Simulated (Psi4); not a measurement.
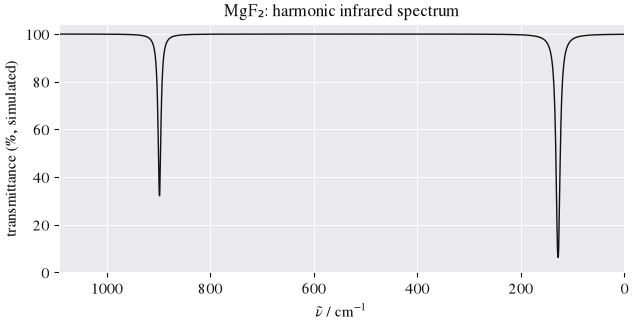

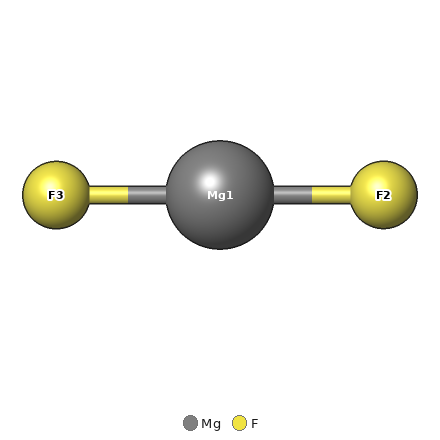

Infrared spectrum of MgF₂, SMILES [F][Mg][F], singlet. Unscaled harmonic wavenumbers and double-harmonic intensities, PBE/6-31G(d) (dispersion D4) with Psi4, at a geometry relaxed at this level, isolated molecule. Modes within 2 cm⁻¹ of each other count as one line, with their intensities summed. Lorentzian lines of 5 cm⁻¹ full width. Close modes add up in the curve.

List the modes.

Answer.
| cm⁻¹ | km/mol |
| --- | --- |
| 127.8 (×2) | 200.3 |
| 569.5 | 0.0 |
| 897.7 | 82.0 |

Known limits of this run: double-zeta basis.

Cost: the Psi4 run behind this (3 atoms in its input) took 20 s of wall time on one thread of AMD EPYC 9R14 (Zen 4). Command: `psi4 -i input.dat -o output.dat -n 1`. The host was shared with other jobs.
